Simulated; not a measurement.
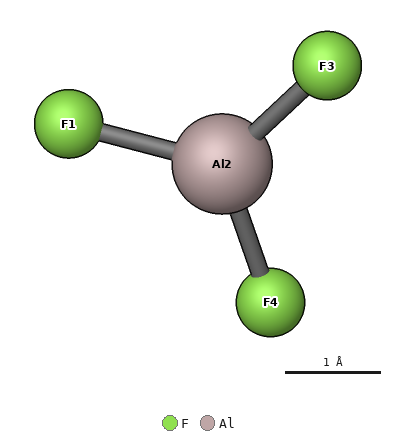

Figure 1. The structure as given in the input (ball-and-stick view, seen at an oblique angle; atoms are numbered from 1 in the order of the input). Sticks mark near contacts.

# Geometry relaxation, with input and output: AlF3

System: AlF3, SMILES [F][Al]([F])[F].
Method: RKS PBE0-D4/def2-SVPD.

Figures and captions count atoms from 1; the log counts them from 0 in places.

The input
```yaml
crystal:
  periodic: [false, false, false]
  atoms:
    - { symbol: F, position_ang: [0.887814, -0.772809, 1.200176] }
    - { symbol: Al, position_ang: [0.01387, -0.015054, -0.004998] }
    - { symbol: F, position_ang: [-1.476359, -0.616845, -0.460631] }
    - { symbol: F, position_ang: [0.630174, 1.344508, -0.754846] }
basis:
  gaussian: { orbitals: def2-SVPD }
hamiltonian:
  xc: pbe0
  dispersion: d4
output:
  forces: true
relax:
  f_tol: 0.003
  max_steps: 120
```

Machine: 1 thread of Arm Neoverse V2, 24 GiB of memory available, shared host.

Launch command:
```bash
dft run input.yaml --threads 1 --pin off --max-ram 2560MiB --backend cpu --events-out ev --progress --plain --runs-dir out
```

Output
```
The last accepted step is kept in [file] (removed where the run ends without a failure and the disk answers)
Engine: dft, aarch64-unknown-linux-gnu
Functional definition: PBE0
  parameter a = 0.25
  parameter kappa = 0.804
  parameter beta = 0.06672455060314922
  exchange = (1 - a)*pbe_x(kappa = kappa, mu = beta*pi^2/3) + a*exact_x
  correlation = pbe_c(beta = beta)
800 factors; their error is unknown
mean field evaluation 1: about -14729.1371 eV, gradient 5.9e1 eV
mean field evaluation 2: about -14719.4888 eV, gradient 1.0e2 eV
mean field evaluation 4: about -14734.6531 eV, gradient 2.2e-1 eV
mean field evaluation 8: about -14734.7654 eV, gradient 5.7e-3 eV
mean field -14734.76542609 eV, -541.4926418261 hartree, gradient 8.0e-6 eV, S^2 0.000000; 0 other end points of the search recorded, 0 dependent functions left out
the calculation of the forces begins
reference -14734.76545850 eV, -541.4926430171 hartree; 20, 20 occupied and 73, 73 virtual orbitals, 800 factors
relax step   1: F+E_penalty+E_count = -14734.80930229 eV  Δ(F+E_penalty+E_count) = +0.000e0 eV  max|allowed force component| = 4.847e-1 eV/Å  Δτ_max = 0.0000 Å  (22 SCF iters, accepted)
these checks for a lower state are left out or cut short: starts, cluster_reference, orbital_swaps, neighbouring_geometries, increment
800 factors; their error is unknown
mean field evaluation 16: about -14734.7753 eV, gradient 9.6e-2 eV
mean field -14734.77534454 eV, -541.4930063222 hartree, gradient 5.2e-5 eV, S^2 0.000000; 0 other end points of the search recorded, 0 dependent functions left out
the calculation of the forces begins
reference -14734.77537679 eV, -541.4930075077 hartree; 20, 20 occupied and 73, 73 virtual orbitals, 800 factors
relax step   2: F+E_penalty+E_count = -14734.81931218 eV  Δ(F+E_penalty+E_count) = -1.001e-2 eV  max|allowed force component| = 2.770e-1 eV/Å  Δτ_max = 0.0080 Å  (24 SCF iters, accepted)
these checks for a lower state are left out or cut short: starts, cluster_reference, orbital_swaps, neighbouring_geometries, increment
800 factors; their error is unknown
mean field -14734.58053635 eV, -541.4858472535 hartree, gradient 1.5e-5 eV, S^2 0.000000; 0 other end points of the search recorded, 0 dependent functions left out
the calculation of the forces begins
reference -14734.58056836 eV, -541.4858484299 hartree; 20, 20 occupied and 73, 73 virtual orbitals, 800 factors
relax step   3: F+E_penalty+E_count = -14734.62468471 eV  Δ(F+E_penalty+E_count) = +1.946e-1 eV  max|allowed force component| = 1.098e0 eV/Å  Δτ_max = 0.1964 Å  (30 SCF iters, rejected (line search))
these checks for a lower state are left out or cut short: starts, cluster_reference, orbital_swaps, neighbouring_geometries, increment
800 factors; their error is unknown
mean field -14734.77977520 eV, -541.4931691462 hartree, gradient 5.0e-5 eV, S^2 0.000000; 0 other end points of the search recorded, 0 dependent functions left out
the calculation of the forces begins
reference -14734.77980729 eV, -541.4931703254 hartree; 20, 20 occupied and 73, 73 virtual orbitals, 800 factors
relax step   4: F+E_penalty+E_count = -14734.82385346 eV  Δ(F+E_penalty+E_count) = -4.541e-3 eV  max|allowed force component| = 1.333e-3 eV/Å  Δτ_max = 0.0097 Å  (24 SCF iters, accepted)
800 factors; their error is unknown
mean field evaluation 32: about -14734.6674 eV, gradient 9.6e-2 eV
```

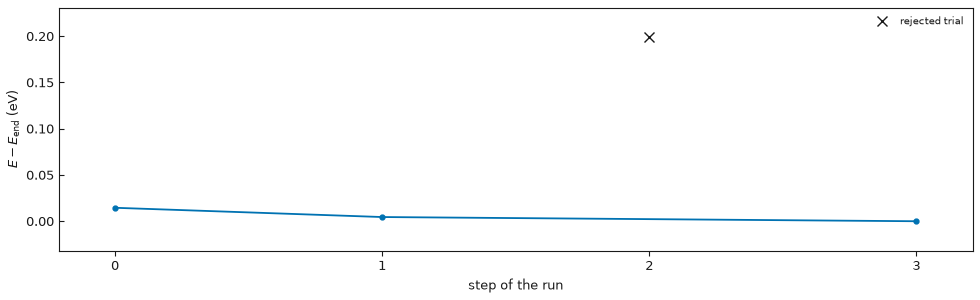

Figure 2. Progress of the relaxation, step by step (the first geometry is step 0 here and step 1 in the log).

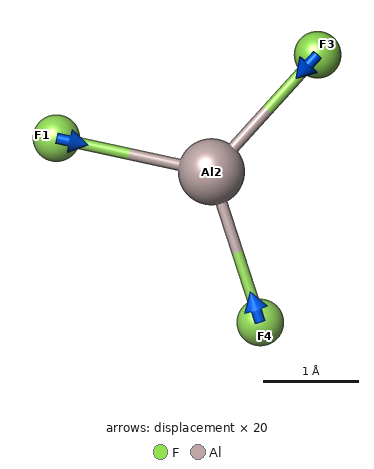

Figure 3. The starting structure with the displacements as blue arrows, magnified 20 times (ball-and-stick view, seen on its broad side). The two geometries are laid on each other by the best rigid fit. The largest moves after the best rigid fit, 0.018 Å, are those of F1, F3 and F4. Al stays in place. Distances before and after: Al2–F3 1.670 → 1.653 Å. After 3 geometry steps the energy has fallen by 0.015 eV. The largest force component goes from 0.48 to 0.0013 eV/Å. The line search rejected the trial step at point 2 (counted from 0) and went back. (Atoms are counted from 1 in the order of the input.)

```
mean field -14734.77977520 eV, -541.4931691462 hartree, gradient 5.0e-5 eV, S^2 0.000000; 1 other end points of the search recorded, 0 dependent functions left out
the calculation of the forces begins
reference -14734.77980729 eV, -541.4931703254 hartree; 20, 20 occupied and 73, 73 virtual orbitals, 800 factors
Total energy: -14734.82388555 eV, -541.4947901717 hartree
Atom 0 at     0.878594    -0.764837     1.187514 Å, force    -0.000758     0.000608    -0.001091 eV/Å
Atom 1 at     0.013884    -0.015068    -0.005086 Å, force    -0.000114     0.000261    -0.000033 eV/Å
Atom 2 at    -1.460714    -0.610558    -0.455786 Å, force     0.001333     0.000403     0.000434 eV/Å
Atom 3 at     0.623736     1.330263    -0.746941 Å, force    -0.000461    -0.001273     0.000690 eV/Å
Dipole moment:     0.000020    -0.000042    -0.000024 e Å
```

Trajectory as extended XYZ (Å, eV, eV/Å), 4 frames, from step=1 to step=4
```
4
Properties=species:S:1:pos:R:3:forces:R:3 step=1 energy=-14734.80930
F     0.8878   -0.7728    1.2002   -0.2841   0.2462  -0.3914
Al    0.0139   -0.0151   -0.0050   -0.0004   0.0003  -0.0012
F    -1.4764   -0.6168   -0.4606    0.4847   0.1955   0.1486
F     0.6302    1.3445   -0.7548   -0.2002  -0.4420   0.2441
4
Properties=species:S:1:pos:R:3:forces:R:3 step=2 energy=-14734.81931
F     0.8832   -0.7686    1.1953   -0.1554   0.1327  -0.2268
Al    0.0154   -0.0171   -0.0074   -0.0134   0.0173   0.0193
F    -1.4698   -0.6133   -0.4577    0.2770   0.1043   0.0769
F     0.6268    1.3388   -0.7505   -0.1082  -0.2543   0.1306
4
Properties=species:S:1:pos:R:3:forces:R:3 step=3 energy=-14734.62469 accepted=F
F     0.9016   -0.7973    1.1359   -0.3200   0.3813   0.2511
Al   -0.0716    0.0966    0.1271    0.7102  -0.9272  -1.0976
F    -1.4229   -0.6440   -0.4970   -0.0950   0.3663   0.4092
F     0.6484    1.2845   -0.7863   -0.2953   0.1797   0.4373
4
Properties=species:S:1:pos:R:3:forces:R:3 step=4 energy=-14734.82385
F     0.8786   -0.7648    1.1875   -0.0008   0.0006  -0.0011
Al    0.0139   -0.0151   -0.0051   -0.0001   0.0003   0.0000
F    -1.4607   -0.6106   -0.4558    0.0013   0.0004   0.0004
F     0.6237    1.3303   -0.7469   -0.0005  -0.0013   0.0007
```

Summary

- outcome: converged
- total energy: −14734.8239 eV
- mean-field energy: −14734.7798 eV
- largest force (length of the vector) at the end: 0.002 eV/Å
- wall time: 9.9 s
- peak memory: 0.16 GiB
